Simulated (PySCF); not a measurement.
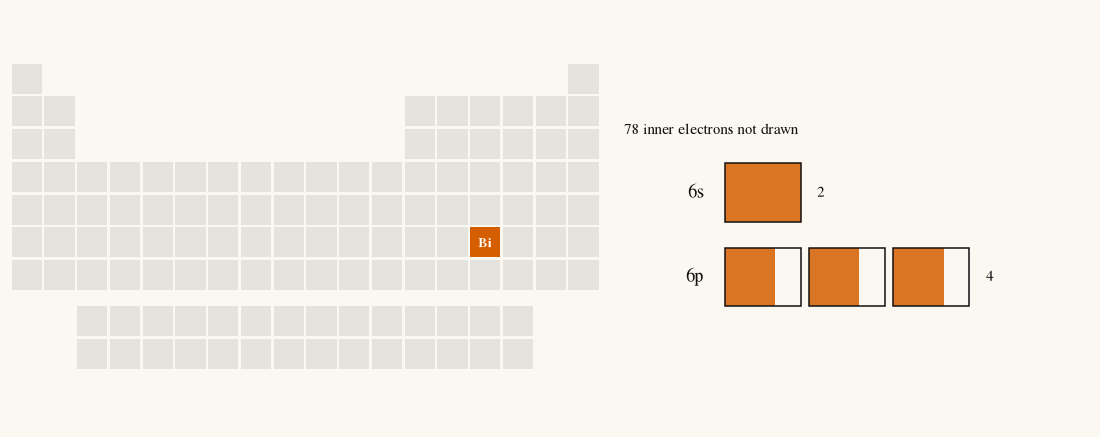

Figure 1. Left, the place of bismuth in the periodic table; right, the outer shells of the nominal configuration: a box for each of the 2l + 1 orbitals, shaded by the share of the shell that is filled, with the electron count at the right.

## Atomic calculation for Bi⁻

- system: Bi⁻, configuration 1s2 2s2 2p6 3s2 3p6 3d10 4s2 4p6 4d10 4f14 5s2 5p6 5d10 6s2 6p4, multiplicity 3.
- method: unrestricted PBE0, aug-cc-pVTZ-DK3, spin-free X2C-1e, Gaussian nucleus (PySCF)

### Input file
```python
from pyscf import gto, scf, dft, mp, cc
import basis_set_exchange as bse
mol = gto.M(atom="Bi 0 0 0", charge=-1, spin=2, symmetry="D2h",
            basis=gto.basis.parse(bse.get_basis("aug-cc-pVTZ-DK3", elements=["Bi"], fmt="nwchem")),
            nucmod="G")
mf = dft.UKS(mol, xc="PBE0").sfx2c1e()
mf.irrep_nelec = {'Ag': (12, 12), 'B1g': (3, 3), 'B2g': (3, 3), 'B3g': (3, 3), 'Au': (1, 1), 'B1u': (7, 6), 'B2u': (7, 7), 'B3u': (7, 6)}
mf.kernel()
```

The script is an equivalent of what the driver set up; the driver started from orbitals of its own, so the log can be shorter than this script's would be, and it computed the properties (radii, ⟨L²⟩, response) afterwards. It held the occupations shell by shell, which the script's counts by irreducible representation don't always enforce.

Hardware: 1 CPU thread, shared host.

### The program's output (extracts)
```
damping factor = 0
level_shift factor = 0
DIIS = <class 'pyscf.scf.diis.CDIIS'>
diis_start_cycle = 1
diis_space = 10
diis_damp = 0
SCF conv_tol = 1e-09
SCF conv_tol_grad = None
number electrons alpha = 43  beta = 41
XC functionals = PBE0
    C. Adamo and V. Barone.,  J. Chem. Phys. 110, 6158 (1999)
    M. Ernzerhof and G. E. Scuseria.,  J. Chem. Phys. 110, 5029 (1999)
cycle= 1 E= -21533.1462530253  delta_E= -0.00903  |g|= 0.0159  |ddm|= 0.389
cycle= 2 E= -21533.1465382361  delta_E= -0.000285  |g|= 0.0143  |ddm|= 0.0897
cycle= 3 E= -21533.1466728527  delta_E= -0.000135  |g|= 0.00329  |ddm|= 0.0269
cycle= 4 E= -21533.1466949607  delta_E= -2.21e-05  |g|= 0.00123  |ddm|= 0.016
cycle= 5 E= -21533.146700909  delta_E= -5.95e-06  |g|= 0.000255  |ddm|= 0.0108
cycle= 6 E= -21533.1467013423  delta_E= -4.33e-07  |g|= 3.62e-05  |ddm|= 0.00349
cycle= 7 E= -21533.1467013457  delta_E= -3.32e-09  |g|= 3.26e-06  |ddm|= 0.000316
cycle= 8 E= -21533.1467013457  delta_E= -3.64e-11  |g|= 5.03e-07  |ddm|= 1.71e-05
converged SCF energy = -21533.1467013457  <S^2> = 2.0080218  2S+1 = 3.0053431
```

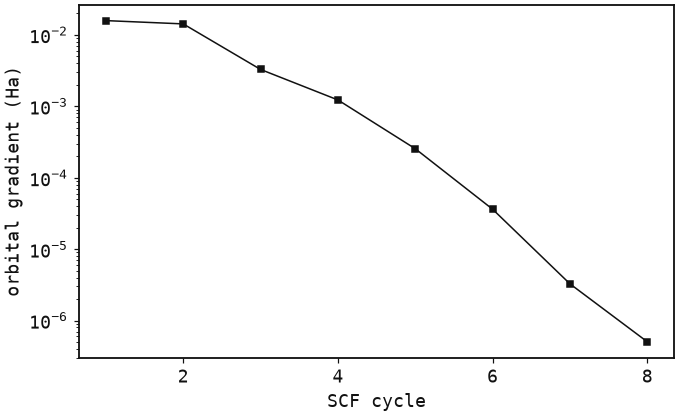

Figure 2. Convergence: orbital gradient against the SCF cycle. The residual falls at every step. It goes from 0.016 to 5.0×10⁻⁷ in 8 steps.

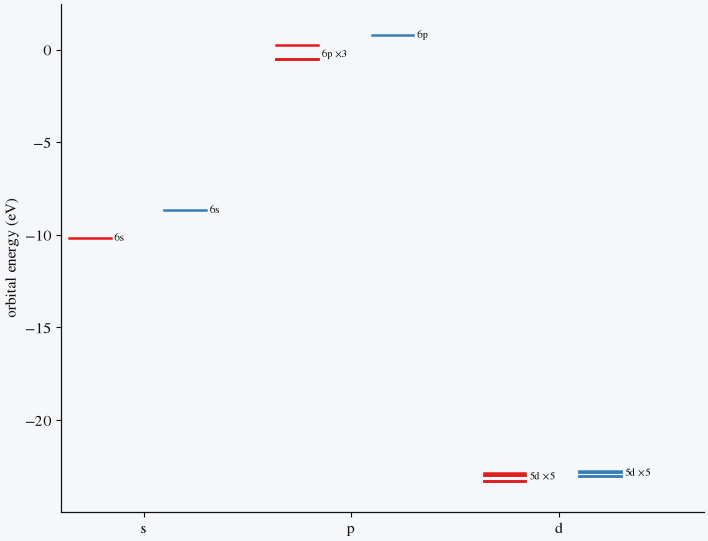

Figure 3. Orbital energies of the mean field, from the top down to −23.3 eV, by angular momentum, α spin at the left of each column and β at the right; ×n counts the orbitals under one label. The highest filled orbital is 6p β at 0.775 eV, the lowest empty one p β at 2.47 eV. A filled level above zero isn't a property of the atom (see the remarks).

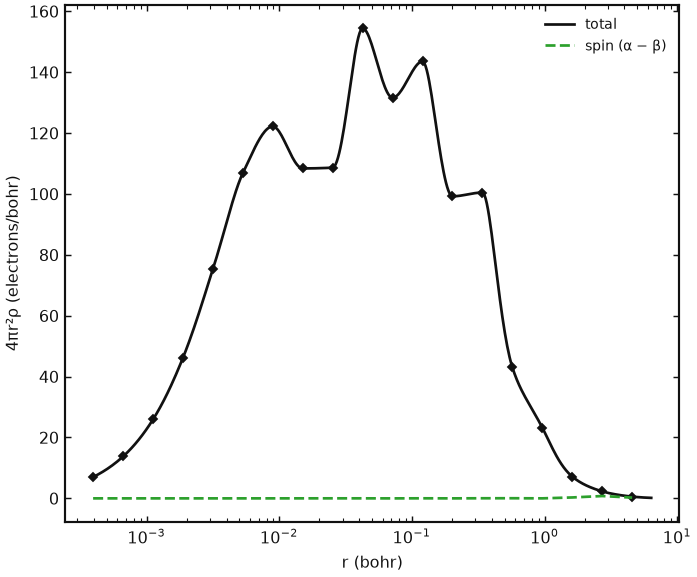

Figure 4. Spherically averaged radial density 4πr²ρ of the mean field and its spin part; markers are the stored points, which are sparse, and the line is a monotone interpolation between them. The largest stored value is 154 electrons/bohr at r = 0.042 bohr. Root-mean-square radii of the shells: 4f 0.480, 5s 0.884, 5p 1.01, 5d 1.33, 6s 2.39, 6p 3.80 bohr. That of 6p is set by the basis, since the level lies above zero.

### Summary

| quantity | value |
| --- | --- |
| outcome | converged; a filled orbital lies above zero |
| total energy | −21533.1467 hartree |
| ⟨S²⟩ | 2.008 |
| ⟨L²⟩ | 2.04 |
| SCF iterations | 8 |
| CPU time | 5.1 s (integrals apart) |

### Notes

The highest filled orbital (6p, 0.775 eV) lies above zero. That is common for anions, where the functional's self-interaction leaves the outer electrons unbound; only the finite basis holds them, so such levels depend on it. Radii and densities are those of the two-component orbitals, without the picture-change correction, so the innermost s shells come out slightly too small (about 1 % for 1s near Z = 40, more for heavier atoms).
